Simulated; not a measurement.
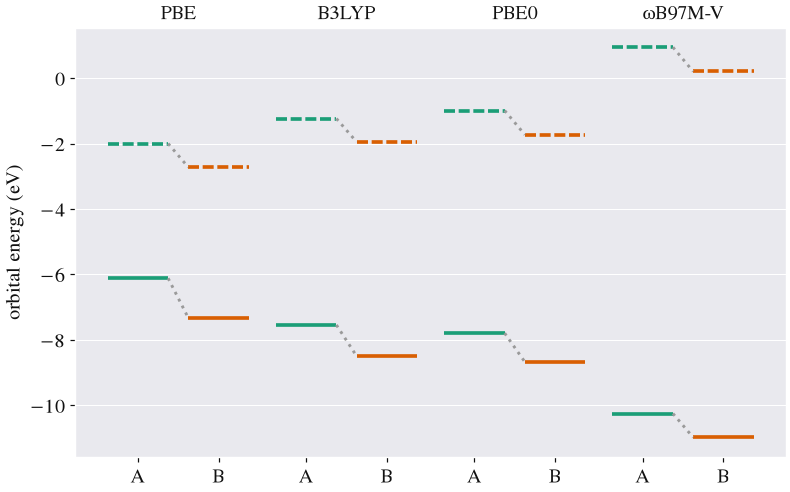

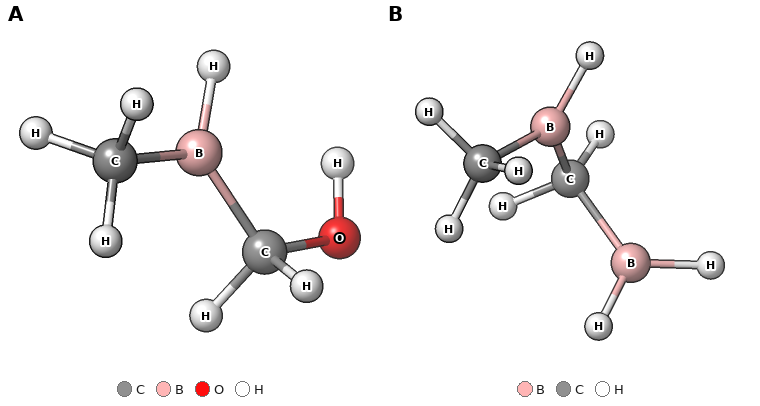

One change: A, C₂H₇BO (SMILES CBCO), becomes B, C₂H₈B₂ (SMILES BCBC). OH on C is replaced by BH₂. HOMO (solid) and LUMO (dashed) computed in def2-TZVPP at PBE0-D4/def2-TZVP geometries, both minima by their frequencies, gas phase. Empty levels above zero depend strongly on the basis.

### What does the change do to HOMO and LUMO?

PBE: the HOMO falls by 1.21 eV, the LUMO falls by 0.72 eV, and the separation goes from 4.12 to 4.61 eV. B3LYP: the HOMO falls by 0.95 eV, the LUMO falls by 0.71 eV, and the separation goes from 6.31 to 6.55 eV. PBE0: the HOMO falls by 0.88 eV, the LUMO falls by 0.74 eV, and the separation goes from 6.81 to 6.95 eV. ωB97M-V: the HOMO falls by 0.73 eV, the LUMO falls by 0.74 eV, and the separation goes from 11.20 to 11.19 eV.

### Do the functionals agree on the effect?

They agree on the direction for both levels; the HOMO shift lies between −1.21 and −0.73 eV and the LUMO shift between −0.74 and −0.71 eV, while the separations themselves differ by up to 7.1 eV between functionals.

Known limits of this run: one conformer of each flexible molecule.
